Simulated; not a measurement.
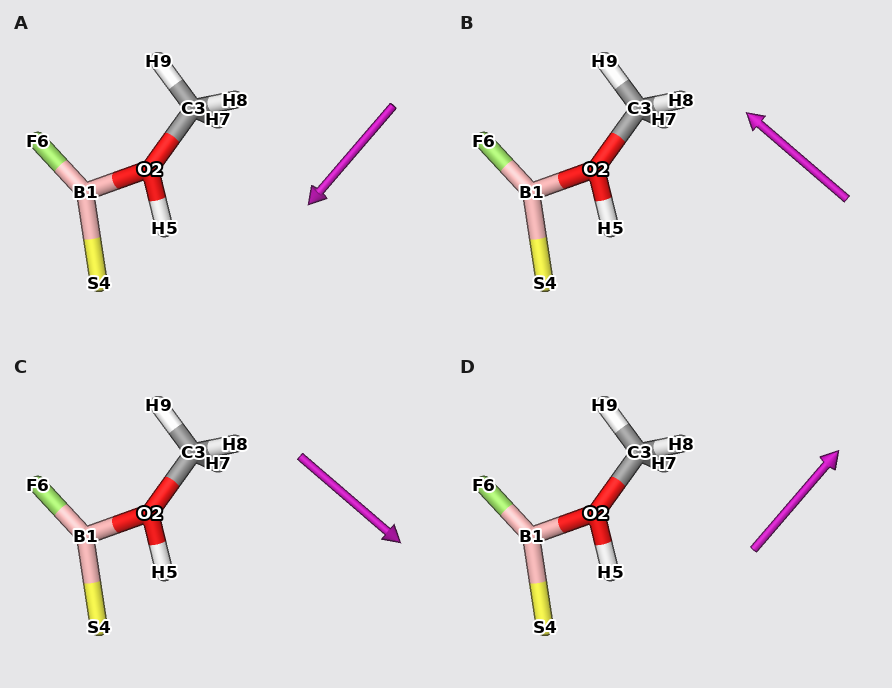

The same molecule four times, each with an arrow. Computed geometry: PBE0-D4/def2-TZVP saddle-point search. Method: RKS PBE0-D4/def2-TZVP.

Which arrow points along the dipole moment, from the negative to the positive end?

Answer. D. The dipole moment is 4.72 D; it points from the side of S4 to the side of H8 (the outermost atoms at the two ends).

A run of the PBE0-D4/def2-TZVP vibrational analysis behind this (9 atoms in its input) took 1.7 min (wall time) on 4 threads of Arm Neoverse V1. The host was shared with other jobs. The program was a development build.
